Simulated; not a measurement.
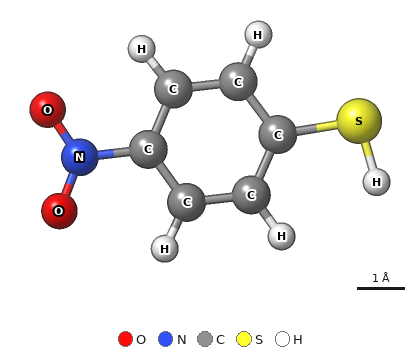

The structure as given in the input (ball-and-stick view, seen on its broad side). Bond lengths as drawn: C–C 1.40 to 1.42 Å, C–H 1.10 Å, C–N 1.48 Å, C–S 1.77 Å, H–S 1.36 Å and N–O 1.23 Å.

# C$_{6}$H$_{5}$NO$_{2}$S: geometry relaxation

C$_{6}$H$_{5}$NO$_{2}$S, SMILES O=[N+]([O-])c1ccc(S)cc1, computed with RKS PBE-D4/def2-SVP.

### The program's output
```
The last accepted step is kept in [file] (removed where the run ends without a failure and the disk answers)
Engine: dft, aarch64-unknown-linux-gnu
Functional definition: PBE
  parameter kappa = 0.804
  parameter beta = 0.06672455060314922
  exchange = pbe_x(kappa = kappa, mu = beta*pi^2/3)
  correlation = pbe_c(beta = beta)
1901 factors; their error is unknown
mean field evaluation 1: about -22674.5246 eV, gradient 8.0e1 eV
mean field evaluation 2: about -22588.1234 eV, gradient 1.8e2 eV
mean field evaluation 4: about -22688.9537 eV, gradient 2.4e1 eV
mean field evaluation 8: about -22690.3246 eV, gradient 1.4e0 eV
mean field evaluation 16: about -22690.2011 eV, gradient 1.3e-2 eV
mean field -22690.20114511 eV, -833.8495121122 hartree, gradient 3.7e-5 eV, S^2 0.000000; 0 other end points of the search recorded, 0 dependent functions left out
the calculation of the forces begins
reference -22690.20117620 eV, -833.8495132545 hartree; 40, 40 occupied and 129, 129 virtual orbitals, 1901 factors
relax step   1: F+E_penalty+E_count = -22690.68977545 eV  Δ(F+E_penalty+E_count) = +0.000e0 eV  max|allowed force component| = 6.102e-3 eV/Å  Δτ_max = 0.0000 Å  (37 SCF iters, accepted)
these checks for a lower state are left out or cut short: starts, cluster_reference, orbital_swaps, neighbouring_geometries, increment
1901 factors; their error is unknown
mean field evaluation 32: about -22690.2012 eV, gradient 1.6e-5 eV
mean field -22690.20115644 eV, -833.8495125284 hartree, gradient 1.6e-5 eV, S^2 0.000000; 0 other end points of the search recorded, 0 dependent functions left out
the calculation of the forces begins
reference -22690.20118752 eV, -833.8495136707 hartree; 40, 40 occupied and 129, 129 virtual orbitals, 1901 factors
relax step   2: F+E_penalty+E_count = -22690.68978112 eV  Δ(F+E_penalty+E_count) = -5.673e-6 eV  max|allowed force component| = 4.502e-3 eV/Å  Δτ_max = 0.0010 Å  (38 SCF iters, accepted)
these checks for a lower state are left out or cut short: starts, cluster_reference, orbital_swaps, neighbouring_geometries, increment
1901 factors; their error is unknown
mean field -22690.20116238 eV, -833.8495127466 hartree, gradient 1.5e-5 eV, S^2 0.000000; 0 other end points of the search recorded, 0 dependent functions left out
the calculation of the forces begins
reference -22690.20119346 eV, -833.8495138888 hartree; 40, 40 occupied and 129, 129 virtual orbitals, 1901 factors
relax step   3: F+E_penalty+E_count = -22690.68978336 eV  Δ(F+E_penalty+E_count) = -2.238e-6 eV  max|allowed force component| = 3.328e-3 eV/Å  Δτ_max = 0.0008 Å  (38 SCF iters, accepted)
1901 factors; their error is unknown
mean field evaluation 64: about -22690.2012 eV, gradient 4.5e-3 eV
```

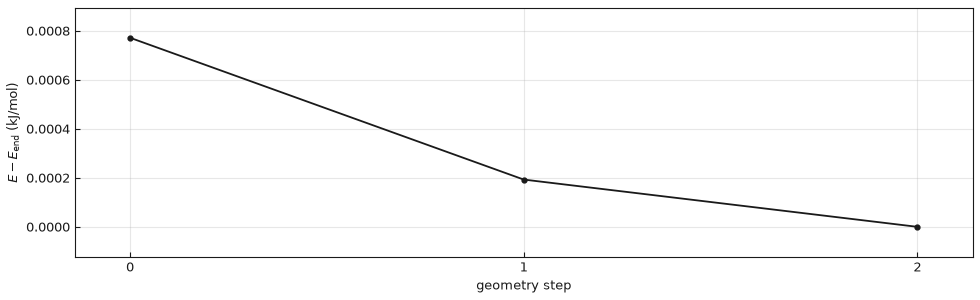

Progress of the relaxation, step by step (the first geometry is step 0 here and step 1 in the log). The energy falls by next to nothing (0.0 kJ/mol) in 2 geometry steps. The largest force component goes from 0.0061 to 0.0033 eV/Å. No atom moves by more than 0.005 Å after the best rigid fit.

```
mean field -22690.20116238 eV, -833.8495127466 hartree, gradient 1.5e-5 eV, S^2 0.000000; 1 other end points of the search recorded, 0 dependent functions left out
the calculation of the forces begins
reference -22690.20119346 eV, -833.8495138888 hartree; 40, 40 occupied and 129, 129 virtual orbitals, 1901 factors
Total energy: -22690.68981444 eV, -833.8674703788 hartree
Atom 0 at     2.989281    -1.451175    -0.205223 Å, force    -0.000479    -0.000746     0.001895 eV/Å
Atom 1 at     2.555862    -0.310481    -0.032953 Å, force     0.000504     0.000552    -0.003328 eV/Å
Atom 2 at     3.249507     0.695609     0.125058 Å, force    -0.000490     0.000330     0.000253 eV/Å
Atom 3 at     1.090231    -0.135348    -0.014949 Å, force    -0.001623     0.000329     0.000491 eV/Å
Atom 4 at     0.554654     1.147006     0.172839 Å, force     0.000257    -0.000104     0.000756 eV/Å
Atom 5 at    -0.831154     1.309930     0.189499 Å, force     0.000513     0.000673     0.000460 eV/Å
Atom 6 at    -1.684456     0.193385     0.018937 Å, force     0.000544     0.000137     0.000743 eV/Å
Atom 7 at    -3.425518     0.487571     0.053209 Å, force    -0.000934     0.000152     0.000146 eV/Å
Atom 8 at    -1.121125    -1.090165    -0.168696 Å, force     0.001147    -0.001071    -0.000680 eV/Å
Atom 9 at     0.265377    -1.255380    -0.185987 Å, force    -0.000480    -0.000209    -0.000688 eV/Å
Atom 10 at     1.240016     1.995083     0.302674 Å, force     0.000410     0.000405     0.000659 eV/Å
Atom 11 at    -1.261388     2.312052     0.336351 Å, force     0.000218    -0.000293    -0.000854 eV/Å
Atom 12 at    -3.804351    -0.805855    -0.140820 Å, force    -0.000235    -0.000151    -0.000054 eV/Å
Atom 13 at    -1.773538    -1.966183    -0.302232 Å, force     0.000226     0.000530    -0.000175 eV/Å
Atom 14 at     0.729974    -2.239951    -0.330207 Å, force     0.000422    -0.000532     0.000375 eV/Å
Dipole moment:    -0.948908    -0.066725    -0.014937 e Å
```

### Trajectory as extended XYZ (Å, eV, eV/Å), 3 frames, from step=1 to step=3
```
15
Properties=species:S:1:pos:R:3:forces:R:3 step=1 energy=-22690.68977
O     2.9888   -1.4511   -0.2066    0.0032   0.0053   0.0026
N     2.5556   -0.3104   -0.0331    0.0010  -0.0003  -0.0015
O     3.2491    0.6956    0.1262    0.0025  -0.0053  -0.0012
C     1.0902   -0.1353   -0.0148   -0.0015  -0.0014   0.0001
C     0.5548    1.1471    0.1730   -0.0018  -0.0038   0.0002
C    -0.8310    1.3099    0.1892   -0.0013   0.0012  -0.0001
C    -1.6845    0.1933    0.0190    0.0061   0.0000  -0.0012
S    -3.4255    0.4877    0.0533   -0.0027  -0.0034  -0.0005
C    -1.1210   -1.0902   -0.1687   -0.0013  -0.0011   0.0004
C     0.2655   -1.2555   -0.1860   -0.0003   0.0040   0.0006
H     1.2401    1.9952    0.3033   -0.0008  -0.0012  -0.0010
H    -1.2611    2.3122    0.3351   -0.0019   0.0005   0.0014
H    -3.8047   -0.8059   -0.1403    0.0015   0.0034   0.0003
H    -1.7729   -1.9665   -0.3023   -0.0037   0.0004   0.0001
H     0.7299   -2.2402   -0.3299    0.0010   0.0016  -0.0004
15
Properties=species:S:1:pos:R:3:forces:R:3 step=2 energy=-22690.68978
O     2.9891   -1.4511   -0.2057    0.0010   0.0022  -0.0003
N     2.5558   -0.3104   -0.0332    0.0008  -0.0009   0.0045
O     3.2494    0.6956    0.1259    0.0007  -0.0016  -0.0029
C     1.0902   -0.1353   -0.0149   -0.0019   0.0000  -0.0016
C     0.5547    1.1471    0.1729   -0.0007  -0.0016  -0.0005
C    -0.8311    1.3099    0.1894    0.0000   0.0010   0.0008
C    -1.6845    0.1934    0.0188    0.0030   0.0000   0.0013
S    -3.4255    0.4876    0.0532   -0.0018  -0.0015  -0.0003
C    -1.1211   -1.0902   -0.1686    0.0004  -0.0013  -0.0007
C     0.2654   -1.2554   -0.1859   -0.0005   0.0017  -0.0009
H     1.2400    1.9952    0.3027    0.0000  -0.0002   0.0006
H    -1.2613    2.3121    0.3360   -0.0006   0.0001  -0.0006
H    -3.8045   -0.8059   -0.1406    0.0004   0.0014   0.0001
H    -1.7733   -1.9663   -0.3021   -0.0014   0.0006  -0.0001
H     0.7299   -2.2400   -0.3302    0.0007   0.0002   0.0005
15
Properties=species:S:1:pos:R:3:forces:R:3 step=3 energy=-22690.68978
O     2.9893   -1.4512   -0.2052   -0.0005  -0.0007   0.0019
N     2.5559   -0.3105   -0.0330    0.0005   0.0006  -0.0033
O     3.2495    0.6956    0.1251   -0.0005   0.0003   0.0003
C     1.0902   -0.1353   -0.0149   -0.0016   0.0003   0.0005
C     0.5547    1.1470    0.1728    0.0003  -0.0001   0.0008
C    -0.8312    1.3099    0.1895    0.0005   0.0007   0.0005
C    -1.6845    0.1934    0.0189    0.0005   0.0001   0.0007
S    -3.4255    0.4876    0.0532   -0.0009   0.0002   0.0001
C    -1.1211   -1.0902   -0.1687    0.0011  -0.0011  -0.0007
C     0.2654   -1.2554   -0.1860   -0.0005  -0.0002  -0.0007
H     1.2400    1.9951    0.3027    0.0004   0.0004   0.0007
H    -1.2614    2.3121    0.3364    0.0002  -0.0003  -0.0009
H    -3.8044   -0.8059   -0.1408   -0.0002  -0.0002  -0.0001
H    -1.7735   -1.9662   -0.3022    0.0002   0.0005  -0.0002
H     0.7300   -2.2400   -0.3302    0.0004  -0.0005   0.0004
```

This output came from the following input.

### The input
```yaml
crystal:
  periodic: [false, false, false]
  atoms:
    - { symbol: O, position_ang: [2.98882552, -1.4510835, -0.20663049] }
    - { symbol: "N", position_ang: [2.5556117, -0.31043671, -0.03305243] }
    - { symbol: O, position_ang: [3.24911876, 0.69561359, 0.12620168] }
    - { symbol: C, position_ang: [1.09018559, -0.13529692, -0.01479924] }
    - { symbol: C, position_ang: [0.55477162, 1.14713882, 0.17302244] }
    - { symbol: C, position_ang: [-0.83104677, 1.30990085, 0.18924659] }
    - { symbol: C, position_ang: [-1.68450276, 0.19333451, 0.01896016] }
    - { symbol: S, position_ang: [-3.42547691, 0.48768593, 0.0533124] }
    - { symbol: C, position_ang: [-1.12095873, -1.09018171, -0.16869503] }
    - { symbol: C, position_ang: [0.2654754, -1.25546615, -0.18596244] }
    - { symbol: H, position_ang: [1.24012019, 1.99521397, 0.30333363] }
    - { symbol: H, position_ang: [-1.26106064, 2.31221253, 0.33509238] }
    - { symbol: H, position_ang: [-3.80473168, -0.80585226, -0.14029009] }
    - { symbol: H, position_ang: [-1.77285494, -1.96649381, -0.30230617] }
    - { symbol: H, position_ang: [0.72989364, -2.24018915, -0.32993337] }
basis:
  gaussian: { orbitals: def2-SVP }
hamiltonian:
  xc: pbe
  dispersion: d4
relax:
  f_tol: 0.004
  max_steps: 150
```

Command:
```bash
dft run input.yaml --threads 4 --pin off --max-ram 10240MiB --backend cpu --events-out ev --progress --plain --runs-dir out
```

### Key numbers

```tsv
quantity	value
outcome	converged
total energy	−22690.6898 eV
mean-field energy	−22690.2012 eV
SCF solution under orbital rotations	stable
largest force (length of the vector) at the end	0.003 eV/Å
hardware	4 threads of Arm Neoverse V1, 24 GiB of memory available, shared host
wall time	13 s (CPU time 47 s)
peak memory	0.26 GiB
```
